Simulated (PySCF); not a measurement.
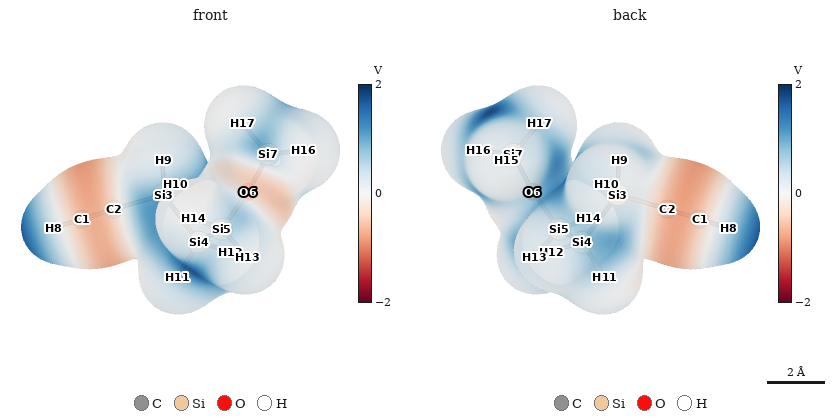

Figure. C2H10OSi4 (SMILES C#C[SiH2][SiH2][SiH2]O[SiH3]). The molecular electrostatic potential painted on the density surface at 0.002 e/bohr³, seen from the front and from behind; red is negative and blue positive.

Geometry: GFN2-xTB.

Method: PBE0/pcSseg-1, SCF density, gas phase, non-relativistic in PySCF 2.14.0.

```xyz
17

C    -4.2684    0.7438    1.1278
C    -3.1825    0.8959    0.6334
Si   -1.5046    1.0841   -0.1300
Si   -0.6758   -0.9800   -0.8160
Si    1.1556   -1.7561    0.3487
O     2.3277   -0.6389    0.1627
Si    3.1205    0.7225   -0.1766
H    -5.2201    0.6210    1.5609
H    -0.6775    1.7245    0.9072
H    -1.6940    2.0785   -1.1992
H    -1.7494   -1.9900   -0.7662
H    -0.3804   -0.8861   -2.2614
H     1.7985   -2.9947   -0.1032
H     0.9653   -1.8470    1.8025
H     2.5483    1.2679   -1.4092
H     4.5183    0.3355   -0.3412
H     2.9113    1.6312    0.9488
```

Q: Which sites attract a positive test charge, and which a negative one?

A: A positive charge is drawn to the negative regions and a negative charge to the positive ones. The most negative region (about −0.8 V, or −18 kcal/mol for a unit charge) lies over C1 and C2, the most positive (about +1.7 V, or +39 kcal/mol for a unit charge) over Si5 and Si7.

Cost: the PBE0/pcSseg-1 NMR shielding run behind this (17 atoms in its input) took 49 s on one thread of Arm Neoverse V1, with a peak memory of 0.86 GiB. The host was shared with other jobs.
